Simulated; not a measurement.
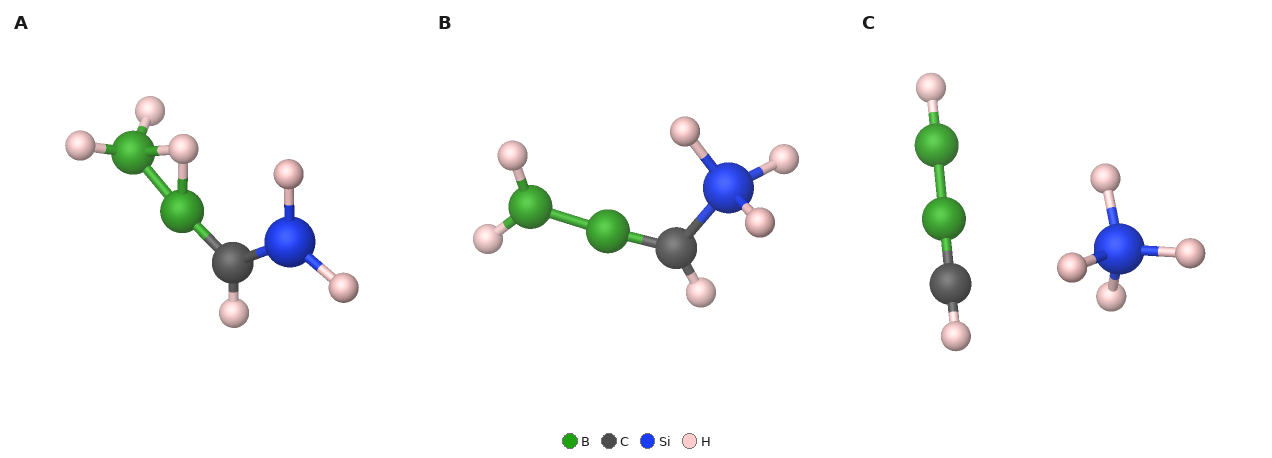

3 stationary structures of one formula. Geometries: PBE-D4/def2-SVP. Electronic energies: PBE-D4/def2-SVP, without zero-point energy. No frequency run is at hand to confirm each as a minimum. Each is one conformer, not always the lowest.

### Rank them by energy, lowest first.

B is lowest; A lies 0.347 eV above it, C lies 2.889 eV above it.

Time and hardware: 3 timed runs behind this (inputs of 10 atoms) needed 22 to 31 s of wall time each, on 2 threads of Arm Neoverse V1. The hosts were shared, so the times are rough. The program was a development build.
